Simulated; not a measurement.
# Single-point calculation, with input and output: TaO$_{2}$

TaO$_{2}$ (3 atoms in the cell), computed with DFT r2SCAN+U, scalar-relativistic, plane waves, PAW, Ueff = 2 eV on Ta d.

The structure was built on a prototype by a generator; it need not be a known phase. The run did not end well. Figures and captions count atoms from 1; the log counts them from 0 in places.

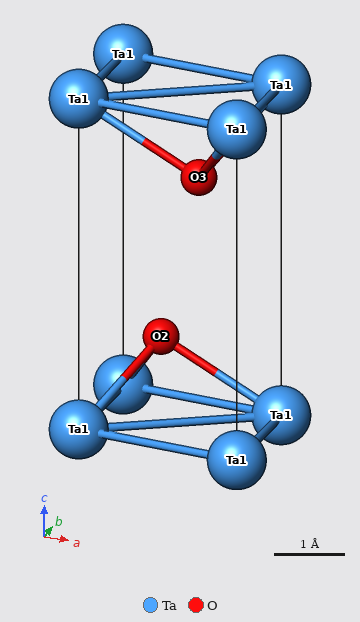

*The structure as given in the input (ball-and-stick view of the cell of the calculation, seen slightly off an axis; atoms are numbered from 1 in the order of the input).*

What the run reported:

| quantity | value |
| --- | --- |
| outcome | stopped at the time limit |
| space group (tolerance 0.01 Å) | P-3m1 (164) |
| electrons treated | 25 |
| free energy | −11081.6850 eV |
| Fermi energy | 11.989 eV |
| net moment of the cell | 1.00 μB |
| integrated absolute moment | 1.01 μB |
| pressure | 2.73 GPa |
| largest force (length of the vector) | 0.189 eV/Å |
| hardware | 1 thread of Intel Xeon @ 2.50GHz (Skylake/Cascade Lake), 189 GiB of memory available, shared host |
| wall time | 9.6 min |
| peak memory | 1.6 GiB |

The run was cut off by its time limit, so the output is incomplete. The electronic state found may not be the lowest one. Notes on the run: the search outside the symmetry group is no proof of a minimum; the state was not tested for a lower one.

The input:
```yaml
crystal:
  lattice:
    - [3.058114275, 0.0, 0.0]
    - [-1.5290571375, 2.6484046498, 0.0]
    - [0.0, 0.0, 4.8659074121]
  atoms:
    - { symbol: Ta, position: [0.0, 0.0, 0.0], spin: 1.0 }
    - { symbol: O, position: [0.3333333333, 0.6666666667, 0.2215345428] }
    - { symbol: O, position: [0.6666666667, 0.3333333333, 0.7784654572] }
basis:
  ecutwfc: 500
kpoints:
  mp_grid: { grid: [18, 18, 10] }
hamiltonian:
  xc: r2scan
  hubbard: { sites: [{ species: Ta, l: d, u_eff: 2.0 }] }
scf:
  occupations: { method: gaussian, width: 0.05 }
output:
  forces: true
  stress: true
  eigenvalues: true
  populations: true
magnetization:
  spin_polarized: true
```

Command:
```bash
dft run input.yaml --threads 1 --pin off --max-ram 2560MiB --backend cpu --events-out ev --progress --plain --runs-dir out
```

The program's output:
```
Ta: projections on atomic orbitals take those of the free atom [Kr 4d10 4f14] 5s2 5p6 5d3 6s2, of charge +0.00 (hamiltonian.pseudopotentials.projection_atoms); the dataset's partial waves leave at most 6.0e-5 of an orbital's norm unspanned inside its sphere
O: projections on atomic orbitals take those of the free atom [He] 2s2 2p4, of charge +0.00 (hamiltonian.pseudopotentials.projection_atoms); the dataset's partial waves leave at most 1.9e-8 of an orbital's norm unspanned inside its sphere
Engine: dft, x86_64-unknown-linux-gnu
Pseudopotentials: kind: paw
Pseudopotential: Ta, paw, valence charge 13, recommended cutoff 500 eV (meta_gga), Ta.paw
Pseudopotential: O, paw, valence charge 6, recommended cutoff 500 eV (meta_gga), O.paw
Functional definition: r2SCAN
  parameter k0 = 0.174
  parameter k1 = 0.065
  parameter a1 = 4.9479
  exchange = r2scan_x(k0 = k0, k1 = k1, a1 = a1)
  correlation = r2scan_c
Crystal: 3 atoms, lattice volume = 39.410 Å³
Basis set: ecut = 500 eV, 989 PW (Γ), exchange–correlation on 96×96×144 points (64 copies of the dense FFT grid, shifted against one another)
Bands: 17, of which v1, the nominal top of the filled ones, is band 13 counted from 1 (12 counted from 0)
Symmetry: 12 space group operations
Space group: P-3m1 (ITA 164), of the structure as read, at distance tolerance 3.4e-5 Å
Magnetic group: BNS 164.85 (UNI 1315), of the structure as read, at distance tolerance 3.4e-5 Å
k-points: 330 of 3240
Non-local potential: Ta, projectors of the file, l = 0: 3, l = 1: 2, l = 2: 2, l = 3: 1
Non-local potential: O, projectors of the file, l = 0: 2, l = 1: 2, l = 2: 1
PAW form: soft (Blöchl's): semilocal exchange-correlation on the pseudo side does not see the compensation charge
PAW frozen core: Ta, regenerated for the run's functional (the file was generated under x = pbe(κ = 0.804, μ = 0.2195149727645171), c = pbe(β = 0.06672455060314922))
PAW frozen core: O, regenerated for the run's functional (the file was generated under x = pbe(κ = 0.804, μ = 0.2195149727645171), c = pbe(β = 0.06672455060314922))
PAW one-centre angular grid: Ta, 590 points (default); XC on 160 Gauss nodes
PAW one-centre angular grid: O, 302 points (default); XC on 160 Gauss nodes
Initial density: superposition of atomic densities (chi_scale 0.1, normalization cell, long waves kept (reshape's long-wave potential 0.06 eV rms))
Starting moments: Σ|m| = 1 μB on 1 of 3 sites
Initial wavefunctions: pseudopotential atomic-orbital guess
Functional: x = r2scan, c = r2scan; τ floored in thin density (d = 2e-4 eV/Å³)
SCF iter   1: F=—  HF=-11081.536922 eV  |F-HF|=—  |Δ(HF+E_count)|=         —  Δρ=4.04e-2 (↑2.41e-2 ↓4.04e-2)  dr2=1.33e0  dr2_τ=6.88e-2  dr2_m=1.36e-1  M=0.834 μB ∫|m|=0.845 μB  β_m=0.30  ethr=3.10e-3  ⟨swp⟩=6.0  Hψ=62515  notcnv=0
preconditioner: auto → none  [metal: Δε(μ)=0.000 eV  Ē_g=12.941 eV  σ=0.050 eV  W_gap=0.01  n_scr=8 (ndim 8)  ℏωp=24.4 eV  f_vac=0.024  D(μ)=2.16/eV (n_scr^D=22)  sad-step TF]
SCF iter   2: F=—  HF=-11081.641220 eV  |F-HF|=—  |Δ(HF+E_count)|=   1.04e-1  Δρ=3.04e-2 (↑1.94e-2 ↓3.04e-2)  dr2=9.08e-1  dr2_τ=9.33e-3  dr2_m=7.00e-2  M=0.904 μB ∫|m|=0.908 μB  β_m=0.30  ethr=3.10e-3  ⟨swp⟩=2.0  Hψ=18993  notcnv=0  defer=229  κ⁻¹=1.0e0(r=1)
SCF iter   3: F=—  HF=-11081.550891 eV  |F-HF|=—  |Δ(HF+E_count)|=   9.03e-2  Δρ=1.45e-2 (↑1.45e-2 ↓1.07e-2)  dr2=6.18e-2  dr2_τ=5.58e-3  dr2_m=4.00e-2  M=0.894 μB ∫|m|=0.900 μB  β_m=0.30  ethr=3.10e-3  ⟨swp⟩=2.4  Hψ=19797  notcnv=0  defer=229  κ⁻¹=1.1e-3(r=2)
SCF iter   4: F=—  HF=-11081.611307 eV  |F-HF|=—  |Δ(HF+E_count)|=   6.04e-2  Δρ=1.09e-2 (↑1.09e-2 ↓6.66e-3)  dr2=1.97e-2  dr2_τ=1.61e-3  dr2_m=2.22e-2  M=0.934 μB ∫|m|=0.940 μB  β_m=1.00  ethr=2.47e-4  ⟨swp⟩=2.5  Hψ=20053  notcnv=0  defer=229  κ⁻¹=1.1e-3(r=3)
SCF iter   5: F=—  HF=-11081.667115 eV  |F-HF|=—  |Δ(HF+E_count)|=   5.58e-2  Δρ=3.29e-3 (↑3.29e-3 ↓2.47e-3)  dr2=4.92e-3  dr2_τ=1.45e-4  dr2_m=1.54e-3  M=1.000 μB ∫|m|=1.009 μB  β_m=1.00  ethr=7.89e-5  ⟨swp⟩=2.1  Hψ=22279  notcnv=0  defer=229  κ⁻¹=9.8e-4(r=4)
SCF iter   6: F=—  HF=-11081.677776 eV  |F-HF|=—  |Δ(HF+E_count)|=   1.07e-2  Δρ=8.63e-4 (↑8.63e-4 ↓7.16e-4)  dr2=4.57e-4  dr2_τ=1.90e-5  dr2_m=8.41e-5  M=1.000 μB ∫|m|=1.013 μB  β_m=1.00  ethr=1.97e-5  ⟨swp⟩=2.4  Hψ=23392  notcnv=0  defer=230  κ⁻¹=4.8e-5(r=5)
SCF iter   7: F=—  HF=-11081.680659 eV  |F-HF|=—  |Δ(HF+E_count)|=   2.88e-3  Δρ=5.96e-4 (↑5.96e-4 ↓2.49e-4)  dr2=1.21e-4  dr2_τ=5.49e-6  dr2_m=2.20e-5  M=1.000 μB ∫|m|=1.014 μB  β_m=1.20  ethr=1.83e-6  ⟨swp⟩=2.8  Hψ=19485  notcnv=0  defer=229
Mixer restart at iter 7: flushing history
spin-set hold released at iteration 7 (site moments contracting): the magnetisation degrees of freedom join the quasi-Newton model from the next iteration; the mixer history was flushed
SCF iter   8: F=—  HF=-11081.682303 eV  |F-HF|=—  |Δ(HF+E_count)|=   1.64e-3  Δρ=5.40e-4 (↑5.40e-4 ↓2.73e-4)  dr2=1.11e-4  dr2_τ=1.50e-6  dr2_m=7.64e-6  M=1.000 μB ∫|m|=1.014 μB  β_m=1.20  ethr=4.83e-7  ⟨swp⟩=2.4  Hψ=19044  notcnv=0  defer=229  κ⁻¹=1.0e0(r=1)
SCF iter   9: F=—  HF=-11081.684705 eV  |F-HF|=—  |Δ(HF+E_count)|=   2.40e-3  Δρ=3.82e-4 (↑3.49e-4 ↓3.82e-4)  dr2=7.95e-5  dr2_τ=1.43e-6  dr2_m=8.20e-7  M=1.000 μB ∫|m|=1.013 μB  β_m=1.20  ethr=4.43e-7  ⟨swp⟩=2.2  Hψ=19605  notcnv=0  defer=229  κ⁻¹=1.6e-2(r=2)
SCF iter  10: F=—  HF=-11081.684873 eV  |F-HF|=—  |Δ(HF+E_count)|=   1.68e-4  Δρ=2.72e-4 (↑2.72e-4 ↓1.93e-4)  dr2=3.24e-5  dr2_τ=5.40e-7  dr2_m=6.35e-7  M=1.000 μB ∫|m|=1.013 μB  β_m=1.20  ethr=3.18e-7  ⟨swp⟩=1.6  Hψ=14630  notcnv=0  defer=229  κ⁻¹=1.3e-2(r=3)
SCF iter  11: F=—  HF=-11081.684973 eV  |F-HF|=—  |Δ(HF+E_count)|=   9.97e-5  Δρ=1.22e-4 (↑1.22e-4 ↓5.01e-5)  dr2=4.74e-6  dr2_τ=1.28e-7  dr2_m=6.95e-7  M=1.000 μB ∫|m|=1.013 μB  β_m=1.20  ethr=1.30e-7  ⟨swp⟩=2.4  Hψ=19675  notcnv=0  defer=229  κ⁻¹=1.7e-3(r=4)
SCF iter  12: F=—  HF=-11081.684993 eV  |F-HF|=—  |Δ(HF+E_count)|=   2.05e-5  Δρ=2.54e-5 (↑2.54e-5 ↓2.01e-5)  dr2=5.20e-7  dr2_τ=8.00e-9  dr2_m=1.39e-8  M=1.000 μB ∫|m|=1.013 μB  β_m=1.20  ethr=1.89e-8  ⟨swp⟩=2.1  Hψ=19358  notcnv=0  defer=229  κ⁻¹=5.4e-4(r=5)
SCF iter  13: F=—  HF=-11081.684993 eV  |F-HF|=—  |Δ(HF+E_count)|=   1.36e-7  Δρ=8.02e-6 (↑7.44e-6 ↓8.02e-6)  dr2=4.29e-8  dr2_τ=9.41e-10  dr2_m=9.99e-10  M=1.000 μB ∫|m|=1.013 μB  β_m=1.20  ethr=4.00e-10  ⟨swp⟩=6.0  Hψ=55749  notcnv=0  κ⁻¹=1.0e-4(r=6)
SCF iter  14: F=-11081.684993 eV  HF=-11081.684993 eV  |F-HF|=2.74e-8  |Δ(HF+E_count)|=   8.04e-8  Δρ=3.71e-6 (↑3.71e-6 ↓3.22e-6)  dr2=7.35e-9  dr2_τ=1.52e-10  dr2_m=3.31e-10  M=1.000 μB ∫|m|=1.013 μB  ethr=1.71e-10  ⟨swp⟩=4.6  Hψ=40219  notcnv=0
SCF 1 converged in 14 iterations: F = -11081.684993 eV  dr2 = 7.35e-9
  greatest PAW one-centre occupation: 0.998 electrons in one spin orbital (limit 2), on the Ta atom at site 0 (counted from 0), in its partial waves of l = 0
Symmetry: 4 space group operations
k-points: 866 of 3240
Initial density: read from a saved state, or passed on in memory by an earlier SCF of this step, an earlier step, the calling program or the single point that the run made first
Starting moments: Σ|m| = 1 μB on 1 of 3 sites; this step starts from the density that it was given
SCF iter   1: F=—  HF=-11081.393791 eV  |F-HF|=—  |Δ(HF+E_count)|=         —  Δρ=2.26e-2 (↑2.26e-2 ↓6.18e-6)  dr2=9.25e-2  dr2_τ=4.60e-3  dr2_m=4.62e-2  M=1.000 μB ∫|m|=1.008 μB  β_m=1.20  ethr=4.00e-6  ⟨swp⟩=1.0  Hψ=249652  notcnv=0
preconditioner: auto → none  [metal: Δε(μ)=0.002 eV  Ē_g=13.269 eV  σ=0.050 eV  W_gap=0.02  n_scr=8 (ndim 8)  ℏωp=24.4 eV  f_vac=0.141  D(μ)=0.67/eV (n_scr^D=2)]
SCF iter   2: F=—  HF=-11081.495815 eV  |F-HF|=—  |Δ(HF+E_count)|=   1.02e-1  Δρ=1.28e-2 (↑1.28e-2 ↓7.87e-3)  dr2=7.15e-2  dr2_τ=8.75e-4  dr2_m=2.64e-3  M=1.000 μB ∫|m|=1.009 μB  β_m=1.20  ethr=4.00e-6  ⟨swp⟩=1.0  Hψ=189314  notcnv=0  κ⁻¹=1.0e0(r=1)
SCF iter   3: F=—  HF=-11081.492675 eV  |F-HF|=—  |Δ(HF+E_count)|=   3.14e-3  Δρ=6.87e-3 (↑5.15e-3 ↓6.87e-3)  dr2=2.25e-2  dr2_τ=1.97e-4  dr2_m=3.11e-4  M=1.000 μB ∫|m|=1.010 μB  β_m=1.20  ethr=4.00e-6  ⟨swp⟩=1.0  Hψ=108795  notcnv=0  κ⁻¹=2.4e-1(r=2)
SCF iter   4: F=—  HF=-11081.500279 eV  |F-HF|=—  |Δ(HF+E_count)|=   7.60e-3  Δρ=1.99e-3 (↑1.99e-3 ↓1.34e-3)  dr2=1.40e-3  dr2_τ=2.55e-5  dr2_m=8.05e-5  M=0.998 μB ∫|m|=1.008 μB  β_m=1.20  ethr=4.00e-6  ⟨swp⟩=1.0  Hψ=99040  notcnv=0  κ⁻¹=2.6e-2(r=3)
SCF iter   5: F=—  HF=-11081.501287 eV  |F-HF|=—  |Δ(HF+E_count)|=   1.01e-3  Δρ=6.99e-4 (↑6.19e-4 ↓6.99e-4)  dr2=2.66e-4  dr2_τ=3.29e-6  dr2_m=3.07e-6  M=0.998 μB ∫|m|=1.008 μB  β_m=1.20  ethr=4.00e-6  ⟨swp⟩=1.0  Hψ=87633  notcnv=0  κ⁻¹=3.7e-3(r=4)
SCF iter   6: F=—  HF=-11081.501434 eV  |F-HF|=—  |Δ(HF+E_count)|=   1.47e-4  Δρ=3.68e-4 (↑3.68e-4 ↓2.34e-4)  dr2=4.10e-5  dr2_τ=1.27e-6  dr2_m=4.73e-6  M=0.998 μB ∫|m|=1.009 μB  β_m=1.20  ethr=1.07e-6  ⟨swp⟩=1.0  Hψ=87847  notcnv=0  κ⁻¹=6.5e-4(r=5)
SCF iter   7: F=—  HF=-11081.501488 eV  |F-HF|=—  |Δ(HF+E_count)|=   5.40e-5  Δρ=1.02e-4 (↑1.02e-4 ↓7.85e-5)  dr2=5.26e-6  dr2_τ=1.30e-7  dr2_m=5.23e-7  M=0.999 μB ∫|m|=1.009 μB  β_m=1.20  ethr=1.64e-7  ⟨swp⟩=1.0  Hψ=83022  notcnv=0  κ⁻¹=1.2e-4(r=6)
SCF iter   8: F=—  HF=-11081.501489 eV  |F-HF|=—  |Δ(HF+E_count)|=   1.21e-6  Δρ=3.03e-5 (↑3.03e-5 ↓2.69e-5)  dr2=4.52e-7  dr2_τ=1.55e-8  dr2_m=5.46e-8  M=0.999 μB ∫|m|=1.009 μB  β_m=1.20  ethr=2.10e-8  ⟨swp⟩=1.0  Hψ=85785  notcnv=0  κ⁻¹=1.8e-5(r=7)
SCF iter   9: F=—  HF=-11081.501490 eV  |F-HF|=—  |Δ(HF+E_count)|=   7.35e-7  Δρ=1.11e-5 (↑1.05e-5 ↓1.11e-5)  dr2=6.92e-8  dr2_τ=1.64e-9  dr2_m=7.41e-10  M=0.999 μB ∫|m|=1.009 μB  β_m=1.20  ethr=4.00e-10  ⟨swp⟩=3.0  Hψ=75508  notcnv=0  κ⁻¹=7.6e-6(r=8)
Mixer restart at iter 9: flushing history
SCF iter  10: F=—  HF=-11081.501490 eV  |F-HF|=—  |Δ(HF+E_count)|=         —  Δρ=1.11e-5 (↑1.05e-5 ↓1.11e-5)  dr2=6.92e-8  dr2_τ=1.64e-9  dr2_m=7.37e-10  M=0.999 μB ∫|m|=1.009 μB  β_m=1.20  ethr=2.77e-10  ⟨swp⟩=1.2  Hψ=37190  notcnv=0
SCF iter  11: F=—  HF=-11081.558888 eV  |F-HF|=—  |Δ(HF+E_count)|=   5.74e-2  Δρ=1.24e-3 (↑1.24e-3 ↓4.91e-5)  dr2=3.98e-4  dr2_τ=1.58e-5  dr2_m=1.33e-4  M=0.997 μB ∫|m|=1.007 μB  β_m=1.20  ethr=2.77e-10  ⟨swp⟩=4.6  Hψ=89745  notcnv=0  κ⁻¹=1.0e0(r=1)
SCF iter  12: F=—  HF=-11081.641255 eV  |F-HF|=—  |Δ(HF+E_count)|=   8.24e-2  Δρ=4.56e-3 (↑4.56e-3 ↓1.44e-3)  dr2=6.71e-3  dr2_τ=1.50e-4  dr2_m=1.07e-3  M=1.000 μB ∫|m|=1.010 μB  β_m=1.20  ethr=2.77e-10  ⟨swp⟩=1.1  Hψ=160845  notcnv=0  κ⁻¹=8.5e-3(r=2)
this state was not tested for a lower state beside it, because the mixer in use, unlike msr1, does not test its closes by its own steps (another_mixer; see scf.mixing.algorithm and scf.lower_state_search)
SCF converged after 14 iterations
Magnetization: 1.0000 μB (13.0000 up, 12.0000 down)
Absolute magnetization: 1.0140 μB (∫|ρ↑−ρ↓|, with the PAW one-centre terms)
Spin contamination: 0.0084 ħ² per cell (⟨S²⟩ above its minimum at these occupations)
Per-site moments (μB) at R_I (Å): [(0.41284766178864524, 0.8533234509144204), (0.04308229725546369, 0.8533234509144205), (0.043082297255463746, 0.8533234509144204)]
Free energy (F): -11081.684993 eV
Harris-Foulkes:  -11081.684993 eV  (|F-HF|=2.74e-8)
Internal energy: -11081.684085 eV  (E = F + TS)
E sigma→0 (E₀):  -11081.684539 eV
Entropy (-TS):   -0.000908 eV (-0.303 meV/atom)
Fermi energy:    11.988604 eV
--- Per-component energies (eV) ---
  E_band       = -241.466289
  E_kinetic    = 720.523307
  E_local      = -1852.601940  (includes V_loc(G=0)·N_el)
  E_nonlocal   = 108.785689
  E_hartree    = 691.849206
  E_xc         = -351.408979
  E_vxc        = -433.621965  (∫ρ·V_xc dr)
  E_hubbard    = 1.976919  (on-site DFT+U / exact-exchange correction)
  E_vhub       = 0.874884  (the Hubbard potential's part of the band-sum identity)
  E_paw        = -8742.879828  (= ΣΔE_a)
  E_vpaw       = -194.018058  (= ΣTr[D̂ρ^β])
  E_aug_tail   = 0.002267  (compensation charges beyond the density's cutoff)
  E_vtau       = 24.890204  (kinetic-family band-sum trace: ∫τ·v_τ [+ j·A + Jᵃ·Aᵃ] dr)
  E_ewald      = -1657.110564
  E_core_change = -0.820162  (= ΣΔE_core)
  E_smearing   = -0.000908  (= −TS)
  E_closure    = -0.000000  (closes the sum)
  Σ components = -11081.684993   (vs F -11081.684993, Δ=0.00e0)
--- Forces (eV/Å), atoms counted from 1 ---
  atom   1  Ta     0.00000000     0.00000000     0.00000000
  atom   2  O      0.00000000     0.00000000    -0.18875914
  atom   3  O      0.00000000    -0.00000000     0.18875914
  max |Σ_I F_I| component: 5.24e-31 eV/Å
--- Stress (GPa, compression-positive) ---
        4.816106       0.000000       0.000000
        0.000000       4.816106       0.000000
        0.000000       0.000000      -1.432700
  P = ⅓ Tr σ = 2.7332 GPa (27.332 kbar)
--- Band table (eV; the first three rows and the last of 660) ---
  k-point 0 ↑: bands = ["-60.5308", "-26.5941", "-26.1958", "-26.1958", "-10.9473", "-8.9662", "3.0816", "3.8374", "3.8374", "7.2491", "7.2491", "7.3622", "11.1618", "11.1618", "13.4619", "14.4159", "17.4779"]
  k-point 1 ↑: bands = ["-60.5307", "-26.5943", "-26.1958", "-26.1958", "-10.9370", "-8.9802", "3.1349", "3.8396", "3.8396", "7.2438", "7.2438", "7.2549", "11.1589", "11.1589", "13.4630", "14.5487", "17.4900"]
  k-point 2 ↑: bands = ["-60.5303", "-26.5948", "-26.1958", "-26.1958", "-10.9090", "-9.0173", "3.2852", "3.8454", "3.8454", "6.9712", "7.2300", "7.2300", "11.1513", "11.1513", "13.4660", "14.9137", "17.5217"]
  k-point 329 ↓: bands = ["-60.0597", "-26.1681", "-26.1681", "-25.7264", "-9.4284", "-9.4284", "4.3949", "4.3949", "4.6891", "6.1576", "6.1576", "6.4545", "13.7294", "14.3665", "14.3665", "18.2823", "18.2823"]
Occupation matrices written to [file]
--- Löwdin populations: 3 sites ---
  site symbol       q [e]    m [muB]
     0     Ta     11.4564     0.8950
     1      O      6.7004     0.0418
     2      O      6.7004     0.0418
  spilling = 0.005712 (of n_electrons = 25.000000)
Error: SIGTERM received: cancelled ahead of the end of the searches for a lower state and the checks behind the self-consistent cycle: the result that stood is reported, with what was made of it, and may lie above the state on which the run would have ended. A resume of [file] goes on from the state saved last, or from a result that was left at `state.next`, and makes the searches and checks that nothing else bars: give the resume the same folder of runs
Name the folder of runs with --runs-dir
```
